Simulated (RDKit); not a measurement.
# BH2OF3 (SMILES O->B(F)(F)F): extended Hückel

We compute the charge distribution of BH2OF3. The job is set up through a Python script.

The calculation is run with RDKit 2026.09.1.

## 1. The system as given

BH2OF3: 7 atoms, total charge 0, spin state singlet. SMILES: `O->B(F)(F)F`. The shape is that of a GFN2-xTB optimisation.

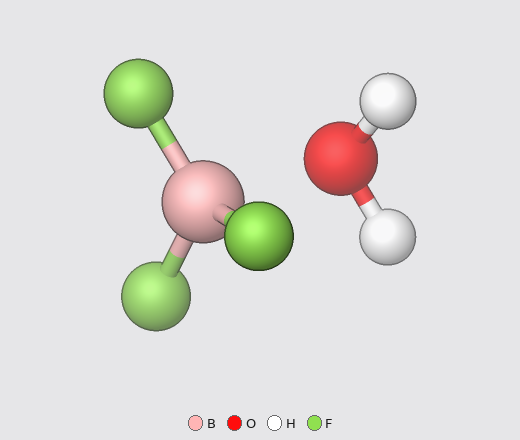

Viewed from a chosen angle; boron pink, oxygen red, hydrogen white, fluorine green.

## 2. Energy and one-electron properties at extended Hückel

File mol.xyz:

```xyz
7

B      0.081930    -0.121670    -0.729870
O      0.106100    -0.116480     1.061580
H     -0.820710    -0.203290     1.323430
H      0.436650     0.758530     1.307160
F      1.375290    -0.103440    -1.027970
F     -0.583550     1.023410    -0.949940
F     -0.595720    -1.237060    -0.984390
```

File ff.py:

```python
import json
import numpy as np
from rdkit import Chem
from rdkit.Chem import AllChem
from rdkit.Chem import rdDetermineBonds
from rdkit.Chem import rdEHTTools

molecule = Chem.MolFromXYZFile("mol.xyz")
symbols = [a.GetSymbol() for a in molecule.GetAtoms()]
start = molecule.GetConformer().GetPositions().copy()

ok, res = rdEHTTools.RunMol(molecule, keepOverlapAndHamiltonianMatrices=True)
if not ok:
    raise RuntimeError("the extended Hueckel run failed")
eps = np.array(res.GetOrbitalEnergies())
nel = res.numElectrons
homo = (nel + 1) // 2 - 1
print(f"{res.numOrbitals} orbitals, {nel} valence electrons, sum of one-electron energies {res.totalEnergy:.4f} eV")
for i in range(max(0, homo - 8), min(len(eps), homo + 6)):
    print(f"{i + 1:4d} {eps[i]:10.4f} eV", "(HOMO)" if i == homo else "(LUMO)" if i == homo + 1 else "")
q = np.array(res.GetAtomicCharges())
print("Mulliken charges:", " ".join(f"{a}{i + 1}={c:+.3f}" for i, (a, c) in enumerate(zip(symbols, q))))
op = res.GetReducedOverlapPopulationMatrix()
pairs = [(k, i, op[i * (i + 1) // 2 + k]) for i in range(len(symbols)) for k in range(i) if abs(op[i * (i + 1) // 2 + k]) > 0.1]
print("reduced overlap populations above 0.1")
for k, i, p in pairs:
    print(f"  {symbols[k]}{k + 1}-{symbols[i]}{i + 1} {p:7.3f}")
json.dump(dict(symbols=symbols, start=start.tolist(), energy=res.totalEnergy * 23.060548, homo=eps[homo], lumo=eps[homo + 1] if homo + 1 < len(eps) else None, orbital_energies=eps.round(4).tolist(), charges_mulliken=q.tolist(), bond_orders=[[k + 1, i + 1, round(p, 4)] for k, i, p in pairs], nel=nel), open("results.json", "w"))
```

The run is started by

```sh
$ python ff.py
```

Standard output:

```text
!!! Warning !!! Distance between atoms 3 and 2 (0.966994 A) is suspicious.
!!! Warning !!! Distance between atoms 4 and 2 (0.967065 A) is suspicious.
22 orbitals, 32 valence electrons, sum of one-electron energies -737.4821 eV
   8   -18.4983 eV
   9   -18.0883 eV
  10   -18.0664 eV
  11   -17.8263 eV
  12   -17.7674 eV
  13   -17.7495 eV
  14   -17.1607 eV
  15   -15.5385 eV
  16   -14.8473 eV (HOMO)
  17    -0.8881 eV (LUMO)
  18    -0.3724 eV
  19    14.8105 eV
  20    28.0876 eV
  21    30.6008 eV
Mulliken charges: B1=+1.765 O2=-0.594 H3=+0.400 H4=+0.400 F5=-0.653 F6=-0.663 F7=-0.655
reduced overlap populations above 0.1
  B1-O2   0.249
  O2-H3   0.620
  O2-H4   0.620
  B1-F5   0.510
  B1-F6   0.498
  B1-F7   0.508
```

It took 0.16 s on 1 thread of Arm Neoverse V2, shared host.

Atomic charges (e):

```csv
atom,Mulliken
B1,+1.765
O2,-0.594
H3,+0.400
H4,+0.400
F5,-0.653
F6,-0.663
F7,-0.655
```

## 3. Results

Level: extended Hückel.

| quantity | value |
| --- | --- |
| sum of orbital energies | -27.10196 Eh |
| HOMO energy | -14.85 eV |
| LUMO energy | -0.89 eV |
| HOMO–LUMO gap | 13.96 eV |

What this shows: Mulliken charges run from -0.66 on F6 to +1.77 on B1.
